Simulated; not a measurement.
# The perfect armchair WSe2 nanoribbon (N = 7, bare edges)

What gap, if any, does the armchair WSe2 nanoribbon (N = 7, bare edges) have, and how does it change under strain?

Method: DFT PBE, plane waves, PAW; relaxation of a wire's period, in the first sound run; inputs show where later runs differ.

## 1. The starting structure

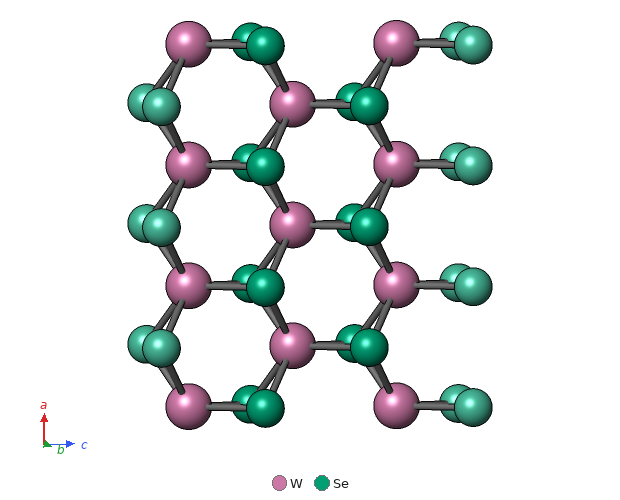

Start, viewed from the side, with the c axis across the page; tungsten pink, selenium teal. Some periodic images of atoms are drawn too.

The cell holds 21 atoms: 7 W and 14 Se. Cell: a = 16.960 Å, b = 10.360 Å, c = 5.750 Å, α = 90.0°, β = 90.0°, γ = 90.0°. Vacuum lies along a and b. The structure's axis is c.

## 2. Relaxing the period

Band widths follow the bond lengths, so the wire is relaxed first. The atoms and the third cell vector are free; the box across stays fixed as vacuum. Moments are seeded so that a magnetic state can form if it lies lower. A Fermi-Dirac smearing is set since the result may be a metal. The pressure printed is a third of the stress's trace over the whole box, vacuum included; only the stress along the axis is relaxed.

File input.yaml:

```yaml
crystal:
  lattice:
    - [16.96, 0.0, 0.0]
    - [0.0, 10.36, 0.0]
    - [0.0, 0.0, 5.7504086811]
  atoms:
    - { symbol: W, position: [0.206367925, 0.5, 0.0], spin: 0.3 }
    - { symbol: W, position: [0.402122642, 0.5, 0.0] }
    - { symbol: W, position: [0.597877358, 0.5, 0.0] }
    - { symbol: W, position: [0.793632075, 0.5, 0.0], spin: 0.3 }
    - { symbol: Se, position: [0.206367925, 0.662162162, 0.333333333] }
    - { symbol: Se, position: [0.206367925, 0.337837838, 0.333333333] }
    - { symbol: Se, position: [0.402122642, 0.662162162, 0.333333333] }
    - { symbol: Se, position: [0.402122642, 0.337837838, 0.333333333] }
    - { symbol: Se, position: [0.597877358, 0.662162162, 0.333333333] }
    - { symbol: Se, position: [0.597877358, 0.337837838, 0.333333333] }
    - { symbol: Se, position: [0.793632075, 0.662162162, 0.333333333] }
    - { symbol: Se, position: [0.793632075, 0.337837838, 0.333333333] }
    - { symbol: W, position: [0.304245283, 0.5, 0.5] }
    - { symbol: W, position: [0.5, 0.5, 0.5] }
    - { symbol: W, position: [0.695754717, 0.5, 0.5] }
    - { symbol: Se, position: [0.304245283, 0.662162162, 0.833333333] }
    - { symbol: Se, position: [0.304245283, 0.337837838, 0.833333333] }
    - { symbol: Se, position: [0.5, 0.662162162, 0.833333333] }
    - { symbol: Se, position: [0.5, 0.337837838, 0.833333333] }
    - { symbol: Se, position: [0.695754717, 0.662162162, 0.833333333] }
    - { symbol: Se, position: [0.695754717, 0.337837838, 0.833333333] }
magnetization:
  spin_polarized: true
kpoints:
  mp_grid: { grid: [1, 1, 14] }
scf:
  occupations: { method: fermi_dirac, width: 0.05 }
hamiltonian:
  xc: pbe
relax:
  cell: { fix: [a, b, alpha, beta, gamma] }
  max_steps: 45
  f_tol: 0.03
```

On the command line:

```bash
dft run input.yaml --threads 4 --pin off --max-ram 16384MiB --backend cpu --events-out ev --progress --plain --runs-dir out
```

Numbers of over 12 decimals in the logs are rounded to 6 here.

Log:

```text
Engine: dft, aarch64-unknown-linux-gnu
Pseudopotentials: kind: paw
Pseudopotential: W, paw, valence charge 14, recommended cutoff 420 eV (normal), W.paw
Pseudopotential: Se, paw, valence charge 16, recommended cutoff 420 eV (normal), Se.paw
Functional definition: PBE
  parameter kappa = 0.804
  parameter beta = 0.066725
  exchange = pbe_x(kappa = kappa, mu = beta*pi^2/3)
  correlation = pbe_c(beta = beta)
Crystal: 21 atoms, lattice volume = 1010.379 Å³
Basis set: ecut = 420 eV, 19757 PW (Γ), exchange–correlation on 240×144×80 points (8 copies of the dense FFT grid, shifted against one another)
Bands: 194, of which v1, the nominal top of the filled ones, is band 161 counted from 1 (160 counted from 0)
Symmetry: 4 space group operations
Space group: Pmm2 (ITA 25), of the structure as read, at distance tolerance 1.0e-4 Å
Magnetic group: BNS 25.57 (UNI 155), of the structure as read, at distance tolerance 1.0e-4 Å
k-points: 8 of 14 (time reversal used)
Non-local potential: W, projectors of the file, l = 0: 3, l = 1: 2, l = 2: 2, l = 3: 1
Non-local potential: Se, projectors of the file, l = 0: 2, l = 1: 2, l = 2: 3, l = 3: 1
PAW form: soft (Blöchl's): semilocal exchange-correlation on the pseudo side does not see the compensation charge
PAW one-centre angular grid: W, 590 points (default); XC on 64 Gauss nodes
PAW one-centre angular grid: Se, 590 points (default); XC on 64 Gauss nodes
Initial density: superposition of atomic densities (neutral atoms: chi_scale 0, normalization atom)
Starting moments: Σ|m| = 0.6 μB on 2 of 21 sites
Initial wavefunctions: pseudopotential atomic-orbital guess
Functional: x = pbe(κ = 0.804, μ = 0.219515), c = pbe(β = 0.066725)
SCF iter   1: F=—  HF=-149267.031841 eV  |F-HF|=—  |Δ(HF+E_count)|=         —  Δρ=1.36e-2 (↑1.36e-2 ↓1.31e-2)  dr2=1.63e1  dr2_m=8.67e-3  M=0.039 μB ∫|m|=0.599 μB  β_m=0.30  ethr=3.10e-3  ⟨swp⟩=7.1  Hψ=11076  notcnv=0  defer=36
Mixer restart at iter 1: flushing history
preconditioner: auto → Resta (q_TF=auto, 2.255 Å⁻¹)  ε∞=3.6  [insulator: Δε(μ)=0.239 eV  Ē_g=8.190 eV  σ=0.050 eV  W_gap=0.83  n_scr=198 (ndim 8)  ℏωp=13.1 eV  f_vac=0.512  D(μ)=0.86/eV (n_scr^D=2)  ε∞_Penn≈3.6  vacuum switching on, ρ_ref=4.9e-3 e/Å³]
spin=Collinear: Resta preconditioning applied to the charge; magnetization (m = ρ↑ − ρ↓) channel mixes plain (no charge-response kernel on spin).
SCF iter   2: F=—  HF=-149264.417681 eV  |F-HF|=—  |Δ(HF+E_count)|=    2.61e0  Δρ=8.89e-3 (↑8.89e-3 ↓8.88e-3)  dr2=4.90e0  dr2_m=3.47e-3  M=0.120 μB ∫|m|=0.571 μB  β_m=0.45  ethr=3.10e-3  ⟨swp⟩=2.9  Hψ=4084  notcnv=0  defer=273
SCF iter   3: F=—  HF=-149263.461865 eV  |F-HF|=—  |Δ(HF+E_count)|=   9.56e-1  Δρ=3.76e-3 (↑3.69e-3 ↓3.76e-3)  dr2=1.33e0  dr2_m=1.03e-3  M=0.139 μB ∫|m|=0.536 μB  β_m=0.49  ethr=1.52e-3  ⟨swp⟩=2.1  Hψ=4139  notcnv=0  defer=273
SCF iter   4: F=—  HF=-149263.408697 eV  |F-HF|=—  |Δ(HF+E_count)|=   5.32e-2  Δρ=2.29e-3 (↑2.24e-3 ↓2.29e-3)  dr2=6.03e-1  dr2_m=4.24e-4  M=0.172 μB ∫|m|=0.507 μB  β_m=0.48  ethr=4.14e-4  ⟨swp⟩=2.0  Hψ=4487  notcnv=0  defer=356
SCF iter   5: F=—  HF=-149263.393752 eV  |F-HF|=—  |Δ(HF+E_count)|=   1.49e-2  Δρ=9.04e-4 (↑9.03e-4 ↓9.04e-4)  dr2=5.38e-2  dr2_m=2.39e-4  M=0.163 μB ∫|m|=0.484 μB  β_m=0.52  ethr=1.87e-4  ⟨swp⟩=2.0  Hψ=3932  notcnv=0  defer=356
SCF iter   6: F=—  HF=-149263.400792 eV  |F-HF|=—  |Δ(HF+E_count)|=         —  Δρ=6.99e-4 (↑6.99e-4 ↓6.17e-4)  dr2=4.08e-2  dr2_m=7.65e-4  M=0.118 μB ∫|m|=0.387 μB  β_m=0.52  ethr=1.67e-5  ⟨swp⟩=2.0  Hψ=4102  notcnv=0  defer=356
SCF iter   7: F=—  HF=-149263.400520 eV  |F-HF|=—  |Δ(HF+E_count)|=   2.72e-4  Δρ=2.91e-4 (↑2.89e-4 ↓2.91e-4)  dr2=6.35e-3  dr2_m=2.18e-4  M=0.123 μB ∫|m|=0.365 μB  β_m=0.48  ethr=1.27e-5  ⟨swp⟩=2.0  Hψ=3875  notcnv=0  defer=356
SCF iter   8: F=—  HF=-149263.400463 eV  |F-HF|=—  |Δ(HF+E_count)|=   5.69e-5  Δρ=1.94e-4 (↑1.94e-4 ↓1.66e-4)  dr2=1.04e-3  dr2_m=1.48e-4  M=0.117 μB ∫|m|=0.349 μB  β_m=0.68  ethr=1.97e-6  ⟨swp⟩=2.0  Hψ=3931  notcnv=0  defer=356
SCF iter   9: F=—  HF=-149263.400873 eV  |F-HF|=—  |Δ(HF+E_count)|=   4.10e-4  Δρ=1.07e-4 (↑1.07e-4 ↓9.41e-5)  dr2=3.54e-4  dr2_m=5.82e-5  M=0.108 μB ∫|m|=0.316 μB  β_m=0.63  ethr=3.22e-7  ⟨swp⟩=2.0  Hψ=4315  notcnv=0  defer=356
SCF iter  10: F=—  HF=-149263.400953 eV  |F-HF|=—  |Δ(HF+E_count)|=   8.04e-5  Δρ=6.05e-5 (↑6.05e-5 ↓5.38e-5)  dr2=1.05e-4  dr2_m=2.24e-5  M=0.102 μB ∫|m|=0.294 μB  β_m=0.59  ethr=1.10e-7  ⟨swp⟩=2.0  Hψ=3934  notcnv=0  defer=356
SCF iter  11: F=—  HF=-149263.400966 eV  |F-HF|=—  |Δ(HF+E_count)|=   1.27e-5  Δρ=4.37e-5 (↑4.24e-5 ↓4.37e-5)  dr2=1.89e-5  dr2_m=1.54e-5  M=0.098 μB ∫|m|=0.281 μB  β_m=0.75  ethr=3.27e-8  ⟨swp⟩=2.0  Hψ=3898  notcnv=0  defer=356
SCF iter  12: F=—  HF=-149263.401015 eV  |F-HF|=—  |Δ(HF+E_count)|=   4.92e-5  Δρ=3.65e-5 (↑3.41e-5 ↓3.65e-5)  dr2=8.49e-6  dr2_m=1.08e-5  M=0.091 μB ∫|m|=0.259 μB  β_m=0.87  ethr=5.88e-9  ⟨swp⟩=2.8  Hψ=5805  notcnv=0  defer=356
SCF iter  13: F=—  HF=-149263.401050 eV  |F-HF|=—  |Δ(HF+E_count)|=   3.51e-5  Δρ=3.79e-5 (↑3.79e-5 ↓2.47e-5)  dr2=1.22e-5  dr2_m=8.55e-6  M=0.083 μB ∫|m|=0.238 μB  β_m=0.81  ethr=2.64e-9  ⟨swp⟩=3.0  Hψ=6214  notcnv=0  defer=356
SCF iter  14: F=—  HF=-149263.401103 eV  |F-HF|=—  |Δ(HF+E_count)|=   5.25e-5  Δρ=3.11e-5 (↑3.11e-5 ↓2.37e-5)  dr2=3.91e-5  dr2_m=5.12e-6  M=0.071 μB ∫|m|=0.203 μB  β_m=0.72  ethr=2.64e-9  ⟨swp⟩=3.1  Hψ=6780  notcnv=0  defer=356
SCF iter  15: F=—  HF=-149263.401143 eV  |F-HF|=—  |Δ(HF+E_count)|=   3.97e-5  Δρ=2.34e-5 (↑1.59e-5 ↓2.34e-5)  dr2=1.25e-5  dr2_m=3.12e-6  M=0.058 μB ∫|m|=0.164 μB  β_m=0.53  ethr=2.64e-9  ⟨swp⟩=3.2  Hψ=7150  notcnv=0  defer=356
SCF iter  16: F=—  HF=-149263.401172 eV  |F-HF|=—  |Δ(HF+E_count)|=   2.91e-5  Δρ=1.65e-5 (↑1.56e-5 ↓1.65e-5)  dr2=4.18e-6  dr2_m=2.07e-6  M=0.048 μB ∫|m|=0.135 μB  β_m=0.52  ethr=2.64e-9  ⟨swp⟩=3.0  Hψ=6281  notcnv=0  defer=356
SCF iter  17: F=—  HF=-149263.401202 eV  |F-HF|=—  |Δ(HF+E_count)|=   2.98e-5  Δρ=1.20e-5 (↑1.18e-5 ↓1.20e-5)  dr2=3.43e-6  dr2_m=1.01e-6  M=0.034 μB ∫|m|=0.095 μB  β_m=0.65  ethr=1.30e-9  ⟨swp⟩=4.0  Hψ=7239  notcnv=0  defer=356
SCF iter  18: F=—  HF=-149263.401222 eV  |F-HF|=—  |Δ(HF+E_count)|=   2.10e-5  Δρ=7.98e-6 (↑7.13e-6 ↓7.98e-6)  dr2=1.69e-6  dr2_m=2.90e-7  M=0.018 μB ∫|m|=0.049 μB  β_m=0.82  ethr=1.07e-9  ⟨swp⟩=4.0  Hψ=7405  notcnv=0  defer=356
SCF iter  19: F=—  HF=-149263.401229 eV  |F-HF|=—  |Δ(HF+E_count)|=   6.95e-6  Δρ=4.63e-6 (↑3.85e-6 ↓4.63e-6)  dr2=8.96e-7  dr2_m=3.70e-8  M=0.006 μB ∫|m|=0.018 μB  β_m=0.91  ethr=5.25e-10  ⟨swp⟩=4.0  Hψ=7382  notcnv=0  defer=356
[...]
spin=Collinear: Resta preconditioning applied to the charge; magnetization (m = ρ↑ − ρ↓) channel mixes plain (no charge-response kernel on spin).
SCF iter   2: F=—  HF=-149265.101196 eV  |F-HF|=—  |Δ(HF+E_count)|=   2.87e-5  Δρ=1.57e-6 (↑1.56e-6 ↓1.57e-6)  dr2=2.53e-8  dr2_m=2.10e-11  M=-0.000 μB ∫|m|=0.000 μB  β_m=0.53  ethr=3.65e-11  ⟨swp⟩=4.0  Hψ=7706  notcnv=0
SCF iter   3: F=—  HF=-149265.101196 eV  |F-HF|=—  |Δ(HF+E_count)|=   1.28e-8  Δρ=8.27e-7 (↑8.19e-7 ↓8.27e-7)  dr2=1.20e-8  dr2_m=1.17e-11  M=-0.000 μB ∫|m|=0.000 μB  β_m=0.63  ethr=7.85e-12  ⟨swp⟩=2.0  Hψ=3882  notcnv=0
SCF iter   4: F=—  HF=-149265.101196 eV  |F-HF|=—  |Δ(HF+E_count)|=   8.53e-9  Δρ=3.44e-7 (↑3.24e-7 ↓3.44e-7)  dr2=1.83e-8  dr2_m=5.88e-12  M=-0.000 μB ∫|m|=0.000 μB  β_m=0.63  ethr=3.73e-12  ⟨swp⟩=2.0  Hψ=3888  notcnv=0
SCF iter   5: F=—  HF=-149265.101196 eV  |F-HF|=—  |Δ(HF+E_count)|=  3.20e-10  Δρ=1.07e-7 (↑8.34e-8 ↓1.07e-7)  dr2=1.01e-9  dr2_m=3.13e-12  M=-0.000 μB ∫|m|=0.000 μB  β_m=0.75  ethr=3.73e-12  ⟨swp⟩=2.0  Hψ=3838  notcnv=0
SCF iter   6: F=—  HF=-149265.101196 eV  |F-HF|=—  |Δ(HF+E_count)|=  2.91e-10  Δρ=9.66e-8 (↑9.66e-8 ↓9.45e-8)  dr2=1.32e-9  dr2_m=1.41e-12  M=-0.000 μB ∫|m|=0.000 μB  β_m=0.75  ethr=1.00e-12  ⟨swp⟩=2.0  Hψ=3898  notcnv=0
SCF iter   7: F=—  HF=-149265.101196 eV  |F-HF|=—  |Δ(HF+E_count)|=  2.91e-11  Δρ=6.31e-8 (↑6.31e-8 ↓5.38e-8)  dr2=4.47e-10  dr2_m=4.60e-13  M=-0.000 μB ∫|m|=0.000 μB  β_m=0.60  ethr=1.00e-12  ⟨swp⟩=1.2  Hψ=3128  notcnv=0
SCF iter   8: F=—  HF=-149265.101196 eV  |F-HF|=—  |Δ(HF+E_count)|=  1.75e-10  Δρ=4.65e-8 (↑4.65e-8 ↓3.59e-8)  dr2=2.44e-10  dr2_m=3.45e-13  M=-0.000 μB ∫|m|=0.000 μB  β_m=0.67  ethr=1.00e-12  ⟨swp⟩=4.0  Hψ=8355  notcnv=0
SCF iter   9: F=-149265.101196 eV  HF=-149265.101196 eV  |F-HF|=5.82e-11  |Δ(HF+E_count)|=  2.91e-11  Δρ=2.66e-8 (↑2.66e-8 ↓1.95e-8)  dr2=7.53e-11  dr2_m=1.65e-13  M=-0.000 μB ∫|m|=0.000 μB  ethr=1.00e-12  ⟨swp⟩=2.6  Hψ=5922  notcnv=0
the starting moments were not kept: the SCF closed with an absolute magnetisation of 4.3e-6 μB, where they sum to 0.6 μB in size (2 sites). That is at most 0.1 of that sum. Measured as dr2_m measures the in/out step, that magnetisation stands 5.5e-13 eV from none, at or under the dr2_threshold of 2.1e-10 eV: it is no larger than a step whose dr2_m would equal this threshold.
SCF 10 converged in 9 iterations: F = -149265.101196 eV  dr2 = 7.53e-11
relax step  10: F+E_penalty+E_count = -149265.10119626 eV  Δ(F+E_penalty+E_count) = +5.011e-4 eV  max|allowed force component| = 2.088e-2 eV/Å  Δτ_max = 0.0000 Å  P = +0.029 GPa  Ω = 1003.328 Å³  fix = [a, b, alpha, beta, gamma]  reactions: a +0.001, b +0.088 GPa  stress off target by 9.14e-4 GPa on what of the cell is left free  SCF on the basis re-selected at this cell (its energy is not comparable with the rows above)  (9 SCF iters)
basis re-selected at this cell: Δ(F+E_penalty+E_count) = +5.011e-4 eV, ΔP = +0.000 GPa vs the last step (what re-selecting the basis moved, of the pressure what is left beyond the Pulay correction that the steps carried, after the strain that the cell walked since its last selection, with what the two solves' SCF thresholds leave and, on support functions, any second-order correction that the steps lacked; it is no m [...]
SCF converged after 9 iterations
Magnetization: -0.0000 μB (161.0000 up, 161.0000 down)
Absolute magnetization: 0.0000 μB (∫|ρ↑−ρ↓|, with the PAW one-centre terms)
Spin contamination: 0.0000 ħ² per cell (⟨S²⟩ above its minimum at these occupations)
Per-site moments (μB) at R_I (Å): [(-5.720119522256614e-7, 1.011666), (1.534117138299924e-7, 1.054333), (1.5341171382999246e-7, 1.054333), (-5.720119522256605e-7, 1.011666), (1.4495163366114228e-7, 1.011666), (1.4495163399356716e-7, 1.011666), (-1.5462444181491055e-8, 1.050104), (-1.546244429771163e-8, 1.050104), (-1.5462444181491092e-8, 1.050104), (-1.546244429771164e-8, 1.050104), (1.4495163366114207e-7, 1.011666), [...]
Free energy (F): -149265.101196 eV
Harris-Foulkes:  -149265.101196 eV  (|F-HF|=5.82e-11)
Internal energy: -149265.095604 eV  (E = F + TS)
E sigma→0 (E₀):  -149265.098400 eV
Entropy (-TS):   -0.005592 eV (-0.266 meV/atom)
Fermi energy:    2.667078 eV
--- Per-component energies (eV) ---
  E_band       = -9159.020258
  E_kinetic    = 4802.980307
  E_local      = -135883.380014  (includes V_loc(G=0)·N_el)
  E_nonlocal   = -8327.112294
  E_hartree    = 65550.919100
  E_xc         = -3320.855836
  E_vxc        = -3036.848694  (∫ρ·V_xc dr)
  E_paw        = -86699.225698  (= ΣΔE_a)
  E_vpaw       = 2183.510355  (= ΣTr[D̂ρ^β])
  E_aug_tail   = -0.008672  (compensation charges beyond the density's cutoff)
  E_ewald      = 14611.587503
  E_smearing   = -0.005592  (= −TS)
  E_closure    = 0.000000  (closes the sum)
  Σ components = -149265.101196   (vs F -149265.101196, Δ=0.00e0)
--- Forces (eV/Å), atoms counted from 1 ---
  atom   1  W      0.00076272     0.00000000    -0.00153149
  atom   2  W     -0.00357625     0.00000000    -0.00802505
  atom   3  W      0.00357625     0.00000000    -0.00802505
  atom   4  W     -0.00076272     0.00000000    -0.00153149
  atom   5  Se     0.00386829     0.01345700     0.00269584
  atom   6  Se     0.00386829    -0.01345700     0.00269584
  atom   7  Se    -0.00274070     0.00584553     0.00317498
  atom   8  Se    -0.00274070    -0.00584553     0.00317498
  atom   9  Se     0.00274070     0.00584553     0.00317498
  atom  10  Se     0.00274070    -0.00584553     0.00317498
  atom  11  Se    -0.00386829     0.01345700     0.00269584
  atom  12  Se    -0.00386829    -0.01345700     0.00269584
  atom  13  W     -0.02088132     0.00000000    -0.00711476
  atom  14  W      0.00000000     0.00000000    -0.01849883
  atom  15  W      0.02088132     0.00000000    -0.00711476
  atom  16  Se     0.00056226     0.00823522     0.00124926
  atom  17  Se     0.00056226    -0.00823522     0.00124926
  atom  18  Se     0.00000000    -0.01165987     0.01167879
  atom  19  Se     0.00000000     0.01165987     0.01167879
  atom  20  Se    -0.00056226     0.00823522     0.00124926
  atom  21  Se    -0.00056226    -0.00823522     0.00124926
  max |Σ_I F_I| component: 3.55e-6 eV/Å
--- Stress (GPa, compression-positive) ---
        0.001115       0.000000       0.000000
        0.000000       0.088166       0.000000
        0.000000       0.000000      -0.000914
  P = ⅓ Tr σ = 0.0295 GPa (0.295 kbar)
--- Relaxed structure (9 steps of the walk, 8 accepted, 1 SCFs on fresh bases) ---
  F+E_penalty+E_count = -149265.10119626 eV   max|allowed force component| = 2.088e-2 eV/Å   (the final SCF, on the basis selected at the relaxed cell)
  cell:  # Å, volume = 1003.3283 Å³
    - [16.96, 0.0, 0.0]
    - [0.0, 10.36, 0.0]
    - [0.0, 0.0, 5.710281]
  atoms:
    - { symbol: W, position: [0.237067, 0.5, 0.029187] }
    - { symbol: W, position: [0.399571, 0.5, -0.013813] }
    - { symbol: W, position: [0.600429, 0.5, -0.013813] }
    - { symbol: W, position: [0.762933, 0.5, 0.029187] }
    - { symbol: Se, position: [0.201263, 0.660289, 0.326821] }
    - { symbol: Se, position: [0.201263, 0.339711, 0.326821] }
    - { symbol: Se, position: [0.400298, 0.655806, 0.333234] }
    - { symbol: Se, position: [0.400298, 0.344194, 0.333234] }
    - { symbol: Se, position: [0.599702, 0.655806, 0.333234] }
    - { symbol: Se, position: [0.599702, 0.344194, 0.333234] }
    - { symbol: Se, position: [0.798737, 0.660289, 0.326821] }
    - { symbol: Se, position: [0.798737, 0.339711, 0.326821] }
    - { symbol: W, position: [0.298471, 0.5, 0.521686] }
    - { symbol: W, position: [0.5, 0.5, 0.509737] }
    - { symbol: W, position: [0.701529, 0.5, 0.521686] }
    - { symbol: Se, position: [0.304443, 0.679919, 0.817599] }
    - { symbol: Se, position: [0.304443, 0.320081, 0.817599] }
    - { symbol: Se, position: [0.5, 0.665030, 0.836096] }
    - { symbol: Se, position: [0.5, 0.334970, 0.836096] }
    - { symbol: Se, position: [0.695557, 0.679919, 0.817599] }
    - { symbol: Se, position: [0.695557, 0.320081, 0.817599] }
```

The job ended after 27 min (4 threads of Arm Neoverse V1, shared host; peak memory 4.5 GiB).

[end of part 1 of 4]

[Logs are printed without paths, hosts, clocks, repeated set-up lines and the standing remarks that a program may print on its own settings, such as how far it seeks lower states.]

[Hosts, paths, dates, database ids (printed as entryN), source tags and the programs' standing remarks are cut or masked in the printed files.]
